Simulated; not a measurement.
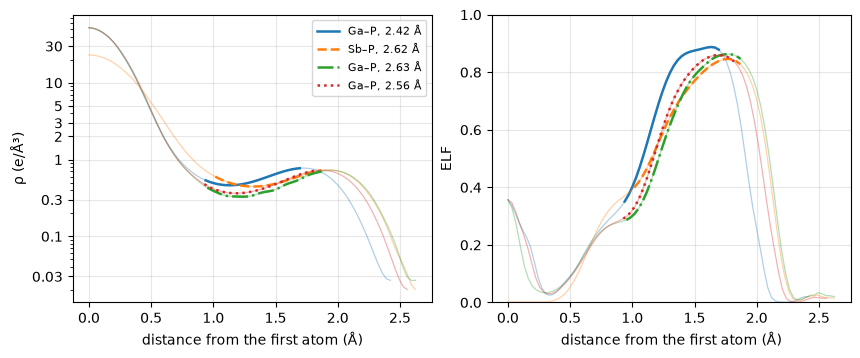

The picture shows: Ga₂SbP₃. Valence charge density (pseudo) and electron localisation function along straight lines between neighbouring atoms. Thin, pale parts lie inside the atomic spheres.

Space group Cmmm; a cell that goes back to a database of computed crystals (as listed there, or changed since), not necessarily the ambient phase; started from the Li2CeO3-65 prototype, which need not be the ambient phase.

These are results of an electronic-structure code, DFT, PBEsol, plane waves, PAW, not measurements.

In a PAW calculation such maps are meaningful between the atoms, not at the nuclei.

The calculation's input:

```
crystal:
  lattice:
    - [2.84049903, -6.00958629, 0.0]
    - [2.84049903, 6.00958629, 0.0]
    - [0.0, 0.0, 4.47328267]
  atoms:
    - { symbol: Ga, position: [0.65497246, 0.34502754, 0.5] }
    - { symbol: Ga, position: [0.34502754, 0.65497246, 0.5] }
    - { symbol: Sb, position: [0.0, 0.0, 0.0] }
    - { symbol: P, position: [0.14538865, 0.85461135, 0.5] }
    - { symbol: P, position: [0.85461135, 0.14538865, 0.5] }
    - { symbol: P, position: [0.5, 0.5, 0.0] }
kpoints:
  mp_grid: { grid: [4, 4, 6] }
hamiltonian:
  xc: pbesol
scf:
  occupations: { method: fermi_dirac, width: 0.03 }
relax:
  f_tol: 0.01
  cell: {}
  max_steps: 120
output:
  write_density: true
  write_potential: true
  elf: true
  volumetric_format: npy
```

Launched as:

```sh
dft run input.yaml --threads 2 --pin off --max-ram 29491MiB --backend cpu --events-out ev --progress --plain --runs-dir out
```

Below, planes, directions and counts refer to the conventional cell (a = 5.24 Å, b = 11.68 Å, c = 3.95 Å, α = 90.00°, β = 90.00°, γ = 90.00°).

The fields are those of the relaxed geometry.

**What can be read from the curves?**

Ga–P (2.42 Å): ρ at the midpoint is about 0.47 e/Å³; the ELF peaks at about 0.90 in the valence shell of P, 0.8 Å from its nucleus, and is about 0.70 at the midpoint.
Sb–P (2.62 Å): the density is about 0.45 e/Å³ at the midpoint; the ELF peaks at about 0.85 in the valence shell of P, 0.9 Å from its nucleus, and is about 0.65 at the midpoint.
Ga–P (2.63 Å): ρ is about 0.34 e/Å³ halfway; the ELF peaks at about 0.85 in the valence shell of P, 0.9 Å from its nucleus, and is about 0.65 at the midpoint.
Ga–P (2.56 Å): the density is about 0.38 e/Å³ at the midpoint; the ELF peaks at about 0.85 in the valence shell of P, 0.9 Å from its nucleus, and is about 0.65 at the midpoint.

Timing: the PBEsol relaxation behind this (6 atoms in its input) took 33 s of wall time on 2 threads of AMD EPYC 7R13 (Zen 3), with a peak memory of 0.67 GiB. The host was shared, and the program was a development build.
